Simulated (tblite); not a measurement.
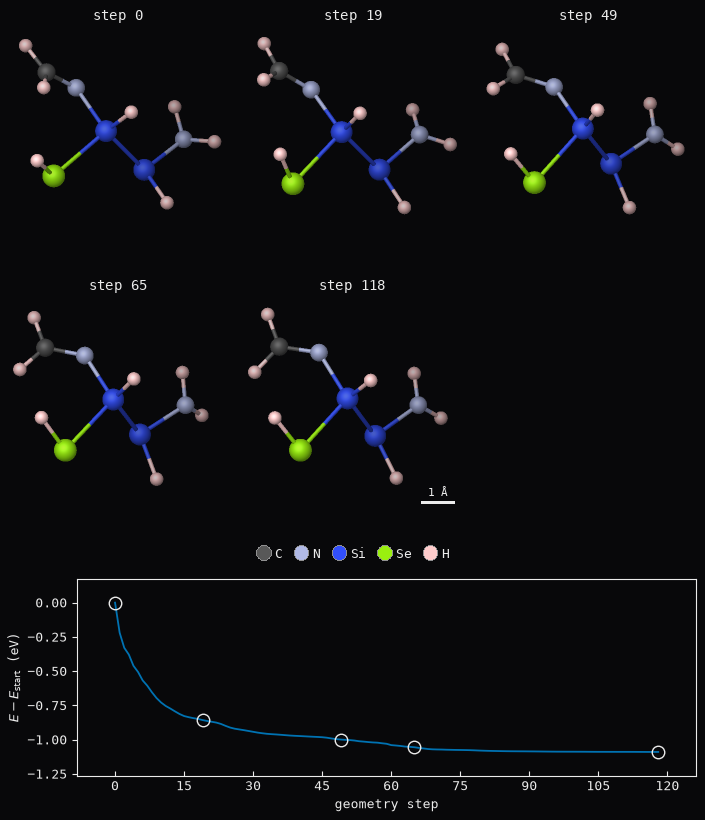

Frames of a relaxation of CH₇N₂SeSi₂ (multiplicity 2), marked on the history of the run. The picture is a ball-and-stick view, seen at a tilt.

Method: tblite 0.8.0, GFN2-xTB geometry optimisation, gas phase. 

Question: Describe the path.

Answer: The energy falls by 1.090 eV in 118 geometry steps. An H atom moves most after the best rigid fit: 1.40 Å. Largest moves by element: H 1.40 Å, N 0.83 Å, Se 0.65 Å, Si 0.47 Å, C 0.25 Å. Near-neighbour distances that change, for instance: H–Se 1.525 → 1.427 Å, Si–Si 2.200 → 2.297 Å, N–Si 1.804 → 1.718 Å, Se–Si 2.290 → 2.359 Å. Among the angles between lasting bonds that change: C–N–Si 111.9° → 131.3°, Si–Se–H 112.4° → 93.1°, Si–Si–H 114.4° → 128.5°. Among other motions, groups turn about N–Si by about 65°, Se–Si by about 45°. From step 0 to 19: an H atom moves most (0.52 Å), energy −0.857 eV. From step 19 to 49: H atoms move most (0.49 Å), energy −0.142 eV. From step 49 to 65: an H atom moves most (0.53 Å), energy −0.056 eV. From step 65 to 118: an H atom moves most (0.28 Å), energy −0.034 eV.

Cost: the GFN2-xTB geometry optimisation behind this (13 atoms in its input) took 1.5 s on one thread of Arm Neoverse N1, with a peak memory of 0.18 GiB. The host was shared, so the time is rough.
